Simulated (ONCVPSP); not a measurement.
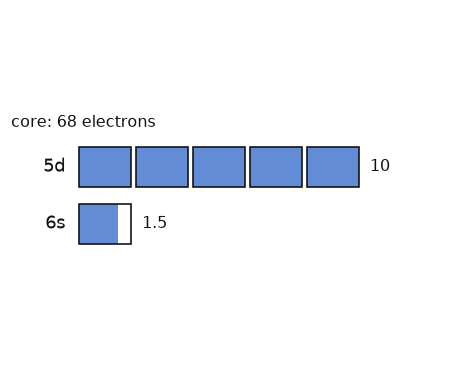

Fig. 1: The valence shells of the reference configuration: a box for each of the 2l + 1 orbitals, shaded by the share of the shell that is filled, with the electron count at the right.

## Pseudopotential generation, with input and output: Hg

- system: mercury (Hg, Z = 80), core [Xe] 4f14, reference valence 5d10 6s1.5 (an ion of charge +0.5), valence charge 12.
- method: ONCV potential, LDA (Perdew-Wang 92), scalar-relativistic, made with ONCVPSP 4.0.1

### Input file
```
# ATOM AND REFERENCE CONFIGURATION
# atsym  z   nc   nv     iexc    psfile
  Hg 80.00   12    2  -001012      upf
#
#   n    l    f
    1    0    2.00
    2    0    2.00
    2    1    6.00
    3    0    2.00
    3    1    6.00
    3    2   10.00
    4    0    2.00
    4    1    6.00
    4    2   10.00
    4    3   14.00
    5    0    2.00
    5    1    6.00
    5    2   10.00
    6    0    1.50
#
# PSEUDOPOTENTIAL AND OPTIMIZATION
# lmax
    3
#
#   l,   rc,      ep,       ncon, nbas, qcut
    0    2.00    0.00    4    9    4.20
    1    2.00    0.14    4    7    3.50
    2    1.30    0.00    4    7    8.50
    3    1.65    0.35    3    6    6.30
#
# LOCAL POTENTIAL
# lloc, lpopt,  rc(5),   dvloc0
    4    3    1.00    0.00
#
# VANDERBILT-KLEINMAN-BYLANDER PROJECTORs
# l, nproj, debl
    0    1    0.50
    1    2    3.40
    2    2    2.30
    3    2    2.40
#
# MODEL CORE CHARGE
# icmod, fcfact, rcfact
    3    4.75    1.35
#
# LOG DERIVATIVE ANALYSIS
# epsh1, epsh2, depsh
   -2.00    5.00    0.02
#
# OUTPUT GRID
# rlmax, drl
    6.00    0.01
#
# TEST CONFIGURATIONS
# ncnf
    4
# nvcnf
#   n    l    f
    2
    5    2   10.00
    6    0    2.00
#
    2
    5    2   10.00
    6    0    1.00
#
    2
    5    2   10.00
    6    0    0.00
#
    3
    5    2   10.00
    6    0    0.00
    6    1    2.00
#
```

Hardware: 1 CPU thread, shared host.

Launched with:
```bash
oncvpsp.x < Hg.dat > Hg.out
```

### Log (extracts)
```
ONCVPSP  (Optimized Norm-Conservinng Vanderbilt PSeudopotential)
scalar-relativistic version 4.0.1

#   n    l    f        energy (Ha)
    1    0    2.00    -3.0548341E+03
    2    0    2.00    -5.4159330E+02
    2    1    6.00    -4.6716767E+02
    3    0    2.00    -1.2863251E+02
    3    1    6.00    -1.0713610E+02
    3    2   10.00    -8.4500164E+01
    4    0    2.00    -2.8383427E+01
    4    1    6.00    -2.1334805E+01
    4    2   10.00    -1.2975729E+01
    4    3   14.00    -3.7017926E+00
    5    0    2.00    -4.5193877E+00
    5    1    6.00    -2.6163142E+00
    5    2   10.00    -5.3101439E-01
    6    0    1.50    -4.0460729E-01

Reference configufation results
  iterations    25
  all-electron total energy (Ha)   -1.96118094D+04

Begin loop to  construct optimized pseudo wave functions
and semi-local pseudopoentials for all angular momenta

Calculating optimized projector #   1

 for l=   0

    Fraction of norm inside rc  0.280408
    Optimizing pswf for qcut=   4.21 a_B^-1,  ecut=   8.84 Ha
    Residual kinetic energy error=  3.02D-05 Ha
 ERROR pspot:  first pseudo wave function has node,          program will stop
 ERROR pspot: try changing psp parameters for this l
```

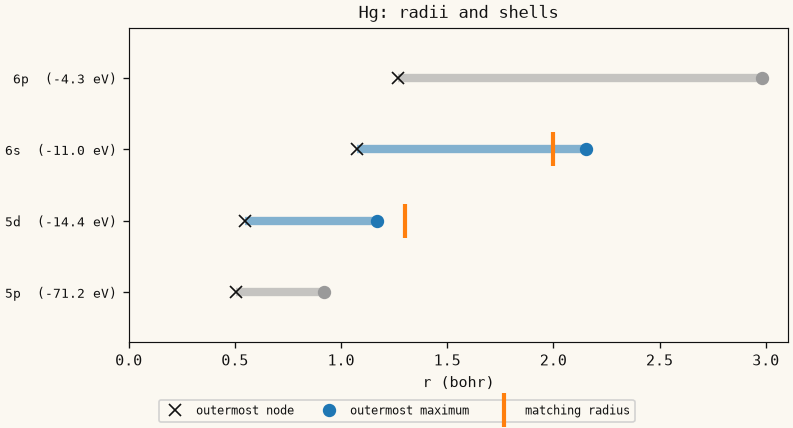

Fig. 2: Outer shells of the all-electron reference atom: each bar runs from the outermost node (or the nucleus) to the outermost maximum of u(r); the tick is the radius chosen for the pseudo-wave. Shells without a tick have no pseudo-wave of their own. Levels, nodes and maxima are from ld1.x, scalar-relativistic.

- Radii against the shells: 5d: 1.30 bohr, outside the maximum; 6s: 2.00 bohr, between node and maximum.

### Outcome

- outcome: ended with an error

### What went wrong

The generator stopped with the message “ERROR pspot: first pseudo wave function has node, program will stop”. In words: the optimised pseudo-wave of the first projector has a node, so the radial equation cannot be inverted for a potential. It was at work on the s channel when it stopped.

The ONCVPSP run behind this lasted 0.24 s of wall time on one thread (processor not recorded).
